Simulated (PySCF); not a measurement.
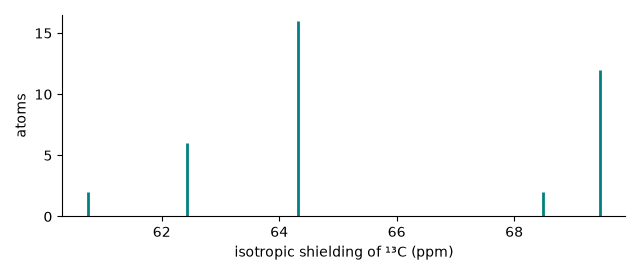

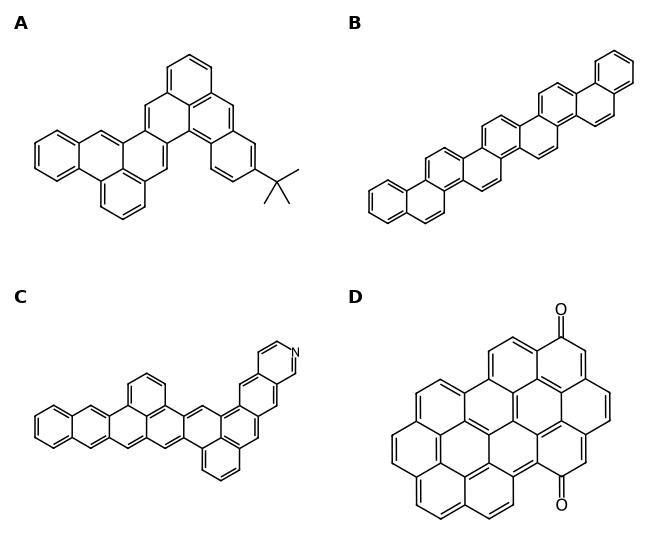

The sticks are computed shieldings of one of the molecules, for one fixed geometry (GFN2-xTB) with near-equal lines merged to their mean. Low shielding means a high chemical shift. Method: GIAO KT3/pcSseg-1 NMR shielding, non-relativistic, gas phase (PySCF 2.14.0).

Match the spectrum to a structure.

Answer. B, `c1ccc2c(c1)ccc1c2ccc2c1ccc1c2ccc2c3ccc4c5ccccc5ccc4c3ccc21`. Its 38 C atoms give lines at 60.7 (2 atoms), 62.4 (6 atoms), 64.3 (16 atoms), 68.5 (2 atoms), 69.5 (12 atoms) ppm.

Run times: 4 timed runs behind this (KT3/pcSseg-1 NMR shielding) took 60 s to 4 min of wall time each, on 2 threads of various AMD EPYC, Arm Neoverse and Intel Xeon processors. Shared hosts.
